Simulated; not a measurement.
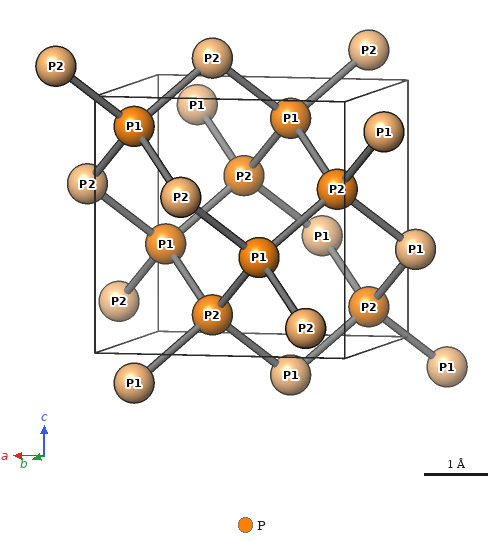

Figure 1. The structure (ball-and-stick view of the cell 4 times as large as that of the calculation, set on its symmetry axes, seen at an oblique angle; neighbours outside the cell are drawn fainter; atoms are numbered from 1 in the order of the input). An atom can appear more than once, as a periodic image. Near neighbours in the periodic cell (some may lie outside the picture): P has 4 P at 1.79 Å.

## Single-point calculation of P

- system: P (Fd-3m, 2 atoms in the cell)
- method: DFT, PBEsol, all-electron PAW with datasets made for the crystal, scalar-relativistic, no spin polarisation

Its volume is 0.45 times that of the source entry. It belongs to a series of runs on one base structure; here: volume scaled by 0.45, crystal datasets. Figures and captions count atoms from 1; the log counts them from 0 in places.

**Output**
```
hamiltonian.pseudopotentials.datasets: crystal makes datasets for this crystal and solves the spheres of its atoms anew in each pass: cutoff 420.0 eV, the density's 1680.0 eV; recipe 7b7aff5a28a0.33, for an error of 0.50 meV an atom under PBE, 1.0 meV for the cell; an energy difference from a run of another recipe may be off by several times the error for the cell, under r2SCAN by more, where some 0.1 meV an atom stays at smaller errors; P in spheres of 0.889 Å, 5 of its electrons in bands, 8 on its site; only band paths and densities of states list, in semicore columns, the levels of the semicore shells that are solved separately: 2s of P, 2p of P
Engine: dft, aarch64-unknown-linux-gnu
Pseudopotentials: kind: all_electron
Pseudopotential: P, paw, valence charge 13, recommended cutoff 420 eV (normal), crystal/all_electron/pbesol/scalar/gaussian/P, Koelling and Harmon's equation, gaussian nucleus
Functional definition: PBEsol
  exchange = pbesol_x
  correlation = pbesol_c
Crystal: 2 atoms, lattice volume = 17.593 Å³
Basis set: ecut = 420 eV, 331 PW (Γ), exchange–correlation on 40×40×40 points (8 copies of the dense FFT grid, shifted against one another)
Bands: 9, of which v1, the nominal top of the filled ones, is band 5 counted from 1 (4 counted from 0)
Symmetry: 48 space group operations
Space group: Fd-3m (ITA 227), of the structure as read, at distance tolerance 2.6e-5 Å
k-points: 72 of 1728
Non-local potential: P, projectors of the file, l = 0: 1, l = 1: 1
PAW form: soft (Blöchl's): semilocal exchange-correlation on the pseudo side does not see the compensation charge
PAW one-centre angular grid: P, 110 points (default); XC on its mesh's 1847 points in the sphere
Initial density: superposition of atomic densities (neutral atoms: chi_scale 0, normalization atom)
Initial wavefunctions: pseudopotential atomic-orbital guess
Functional: x = pbesol(κ = 0.804, μ = 0.12345679012345678), c = pbesol(β = 0.046)
iter 1 solved again at ethr=9.87e-3 eV; its pass at ethr=1.00e-1 eV (dr2=9.87e-1 eV) is discarded
SCF iter   1: F=—  HF=-18577.784218 eV  |F-HF|=—  |Δ(HF+E_count)|=         —  Δρ=1.09e-1  dr2=1.38e0  ethr=9.87e-3  ⟨swp⟩=3.5  Hψ=4654  notcnv=0
preconditioner: auto → none  [metal: Δε(μ)=0.008 eV  Ē_g=15.390 eV  σ=0.080 eV  W_gap=0.03  n_scr=0 (ndim 8)  ℏωp=28.0 eV  f_vac=0.000  D(μ)=1.01/eV (n_scr^D=14)]
SCF iter   2: F=—  HF=-18577.348598 eV  |F-HF|=—  |Δ(HF+E_count)|=   4.36e-1  Δρ=4.15e-2  dr2=1.54e-1  ethr=9.87e-3  ⟨swp⟩=2.1  Hψ=1302  notcnv=0
iter 3 solved again at ethr=1.35e-5 eV; its pass at ethr=1.54e-3 eV (dr2=1.35e-3 eV) is discarded
SCF iter   3: F=—  HF=-18577.310668 eV  |F-HF|=—  |Δ(HF+E_count)|=   3.79e-2  Δρ=3.74e-3  dr2=1.37e-3  ethr=1.35e-5  ⟨swp⟩=3.0  Hψ=3302  notcnv=0
SCF iter   4: F=—  HF=-18577.310099 eV  |F-HF|=—  |Δ(HF+E_count)|=   5.69e-4  Δρ=1.18e-3  dr2=1.06e-4  ethr=1.35e-5  ⟨swp⟩=2.0  Hψ=1057  notcnv=0
SCF iter   5: F=—  HF=-18577.310040 eV  |F-HF|=—  |Δ(HF+E_count)|=   5.86e-5  Δρ=9.38e-5  dr2=1.20e-6  ethr=1.06e-6  ⟨swp⟩=2.0  Hψ=1527  notcnv=0
SCF iter   6: F=-18577.310040 eV  HF=-18577.310040 eV  |F-HF|=5.39e-9  |Δ(HF+E_count)|=   6.17e-7  Δρ=9.26e-6  dr2=4.51e-9  ethr=1.20e-8  ⟨swp⟩=3.0  Hψ=1429  notcnv=0
SCF 1 converged in 6 iterations: F = -18577.310030 eV  dr2 = 4.51e-9
  Residual-converged pass: ⟨swp⟩=3.9  Hψ=1497  notcnv=0  max |occ|·‖R‖ = 5.2e-6 eV (tolerance 5.3e-6 eV)  dr2=4.96e-9  dr2_onsite=1.16e-8  max |Δocc| = 1.9e-9
  greatest PAW one-centre occupation: 0.361 electrons in one spin orbital (limit 2), on the P atom at site 1 (counted from 0), in its partial waves of l = 0
```

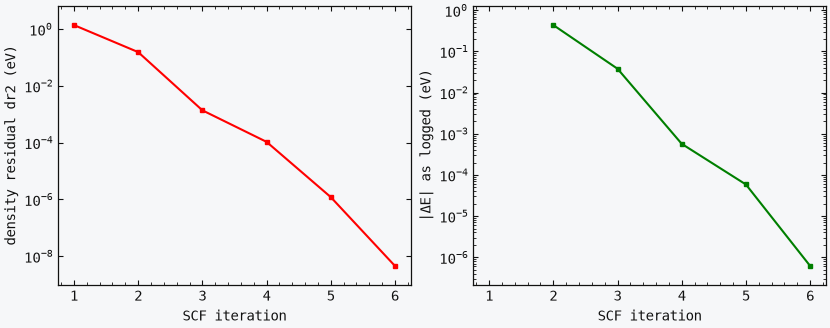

Figure 2. Convergence of the self-consistent field: density residual dr2 and size of the energy change against the SCF iteration. The residual falls at every step.

```
SCF converged after 6 iterations
Free energy (F): -18577.310030 eV
Harris-Foulkes:  -18577.310030 eV  (|F-HF|=5.39e-9)
Internal energy: -18577.288620 eV  (E = F + TS)
E sigma→0 (E₀):  -18577.299325 eV
Entropy (-TS):   -0.021409 eV (-10.705 meV/atom)
Past the cutoff: the bands carry plane waves up to 1.75 times it, of which those up to 1.5 times it add -0.000113 eV an atom, each by itself; the spheres take 0.000117 eV an atom off the energy for waves past 1.75 times it
By the cutoff:   a pressure is off by up to 0.009 GPa (1.2 times the spheres' own share and the shells' term, over an atom's volume, and 0.004 GPa: a bound that held against runs at twice the plane waves)
Past the cutoffs: a stress includes 0.0040 GPa for waves and charges beyond them, in addition to the slope of what the spheres take
In the spheres:  the bands' charges fall short by 6.1e-7 e at most (sound up to 1e-3), those of shells solved beside the bands by 3.1e-8 e (sound up to 5e-4)
Fermi energy:    22.472127 eV
--- Per-component energies (eV) ---
  E_band       = 125.078587
  E_kinetic    = 184.842972
  E_local      = -2972.769617  (includes V_loc(G=0)·N_el)
  E_nonlocal   = 54.039009
  E_hartree    = 1289.133444
  E_xc         = -128.502671
  E_vxc        = -161.540272  (∫ρ·V_xc dr)
  E_paw        = -22450.776846  (= ΣΔE_a)
  E_vpaw       = -8179.693807  (= ΣTr[D̂ρ^β])
  E_ewald      = -3175.192439
  E_smearing   = -0.021409  (= −TS)
  E_closure    = 8621.937528  (closes the sum)
  Σ components = -18577.310030   (vs F -18577.310030, Δ=0.00e0)
  The terms above E_closure are by the made datasets' own strengths, without shells solved beside the bands.
--- Forces (eV/Å), atoms counted from 1 ---
  atom   1  P     -0.00000000    -0.00000000     0.00000000
  atom   2  P     -0.00000000     0.00000000     0.00000000
  max |Σ_I F_I| component: 2.22e-16 eV/Å
--- Stress (GPa, compression-positive) ---
      278.865461       0.000000      -0.000000
       -0.000000     278.865461       0.000000
       -0.000000       0.000000     278.865461
  P = ⅓ Tr σ = 278.8655 GPa (2788.655 kbar)
  It holds what live shells' own plane waves past their cutoff add
--- Band table (eV; the first three rows and the last of 72) ---
  k-point 0: bands = ["-0.8053", "18.3477", "18.3477", "18.3477", "22.1303", "22.1303", "22.1303", "28.5157"]
  k-point 1: bands = ["-0.6415", "17.1410", "18.0991", "18.0991", "22.5123", "22.5123", "22.6145", "28.1080"]
  k-point 2: bands = ["-0.1531", "14.7972", "17.5947", "17.5947", "23.0529", "23.2191", "23.2191", "27.5666"]
  k-point 71: bands = ["7.2888", "7.2888", "11.0406", "11.0406", "23.9676", "23.9676", "26.8822", "26.8822"]
```

This output came from the following input.

**Input**
```yaml
crystal:
  lattice:
    - [0.0, 2.0642825949, 2.0642825949]
    - [2.0642825949, 0.0, 2.0642825949]
    - [2.0642825949, 2.0642825949, 0.0]
  atoms:
    - { symbol: P, position: [-0.125, -0.125, -0.125] }
    - { symbol: P, position: [0.125, 0.125, 0.125] }
kpoints:
  mp_grid: { grid: [12, 12, 12] }
scf:
  occupations: { method: fermi_dirac, width: 0.08 }
hamiltonian:
  xc: pbesol
  pseudopotentials: { kind: all_electron, datasets: crystal }
output:
  forces: true
  stress: true
  eigenvalues: true
```

Launch command:
```bash
dft run input.yaml --threads 1 --pin off --max-ram 2048MiB --backend cpu --events-out ev --progress --plain --runs-dir out
```

**Results in brief**

- outcome: converged
- space group (tolerance 0.01 Å): Fd-3m (227)
- electrons in bands (core shells apart): 10
- free energy: −18577.3100 eV
- Fermi energy: 22.472 eV
- pressure: 278.87 GPa
- largest force (length of the vector): under 0.001 eV/Å
- hardware: 1 thread of Arm Neoverse V1, 112 GiB of memory available, shared host
- wall time: 4.8 s
- peak memory: 0.32 GiB

The cell is under a pressure of 279 GPa at this level, so it is not at its equilibrium volume.
